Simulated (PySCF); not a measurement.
# Mo²⁺: atomic calculation

- system: Mo²⁺, configuration 1s2 2s2 2p6 3s2 3p6 3d10 4s2 4p6 4d3 5s1, multiplicity 5.
- method: unrestricted CAM-B3LYP, x2c-TZVPPall plus 1 even-tempered diffuse shell per l, spin-free X2C-1e, Gaussian nucleus (PySCF)

Input:
```python
from pyscf import gto, scf, dft, mp, cc
import basis_set_exchange as bse
mol = gto.M(atom="Mo 0 0 0", charge=2, spin=4, symmetry="D2h",
            basis=gto.basis.parse(bse.get_basis("x2c-TZVPPall", elements=["Mo"], fmt="nwchem", augment_diffuse=1)),
            nucmod="G")
mf = dft.UKS(mol, xc="CAMB3LYP").sfx2c1e()
mf.irrep_nelec = {'Ag': (7, 6), 'B1g': (2, 1), 'B2g': (2, 1), 'B3g': (2, 1), 'B1u': (3, 3), 'B2u': (3, 3), 'B3u': (3, 3)}
mf.kernel()
```

The script is an equivalent of what the driver set up; the driver started from orbitals of its own, so the log can be shorter than this script's would be, and it computed the properties (radii, ⟨L²⟩, response) afterwards. It held the occupations shell by shell, which the script's counts by irreducible representation don't always enforce.

Hardware: 1 CPU thread, shared host.

The program's output (extracts):
```
damping factor = 0
level_shift factor = 0
DIIS = <class 'pyscf.scf.diis.CDIIS'>
diis_start_cycle = 1
diis_space = 10
diis_damp = 0
SCF conv_tol = 1e-09
SCF conv_tol_grad = None
number electrons alpha = 22  beta = 18
XC functionals = CAMB3LYP
    T. Yanai, D. P. Tew, and N. C. Handy.,  Chem. Phys. Lett. 393, 51 (2004)
cycle= 1 E= -4047.56016632007  delta_E= -0.00885  |g|= 0.0448  |ddm|=  0.3
cycle= 2 E= -4047.56032665523  delta_E= -0.00016  |g|= 0.0133  |ddm|= 0.0529
cycle= 3 E= -4047.56033675915  delta_E= -1.01e-05  |g|= 0.00144  |ddm|= 0.0111
cycle= 4 E= -4047.56033720599  delta_E= -4.47e-07  |g|= 0.000461  |ddm|= 0.0058
cycle= 5 E= -4047.56033725338  delta_E= -4.74e-08  |g|= 1.54e-05  |ddm|= 0.00117
cycle= 6 E= -4047.56033725373  delta_E= -3.51e-10  |g|= 1.3e-06  |ddm|= 0.000258
converged SCF energy = -4047.56033725373  <S^2> = 6.0010434  2S+1 = 5.0004174
```

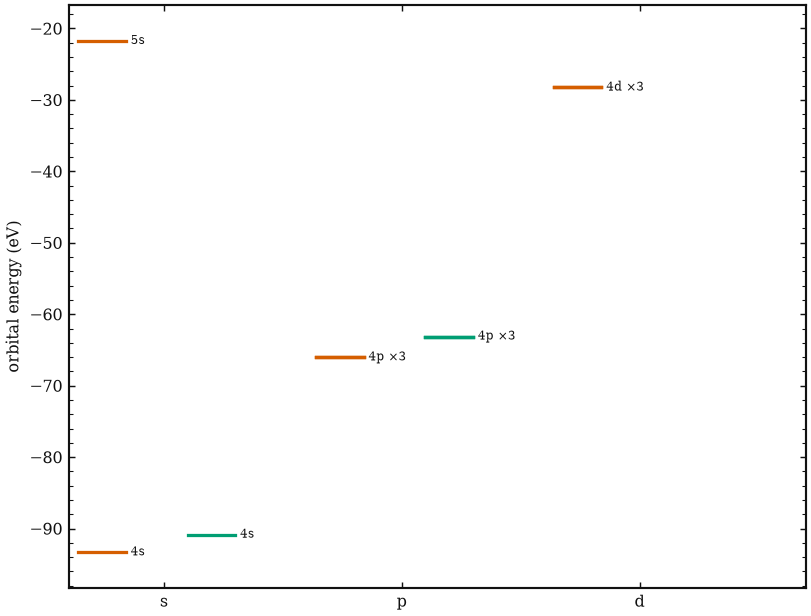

*Orbital energies of the mean field, from the top down to −93.3 eV, by angular momentum, α spin at the left of each column and β at the right; ×n counts the orbitals under one label.*

The highest filled orbital is 5s α at −21.7 eV, the lowest empty one d α at −21.0 eV.

Key numbers:

- outcome: converged
- total energy: −4047.5603 hartree
- ⟨S²⟩: 6.001
- ⟨L²⟩: 12.01
- SCF iterations: 6
- CPU time: 5.5 s (integrals apart)

Remarks:

This is not the ground configuration of the species.
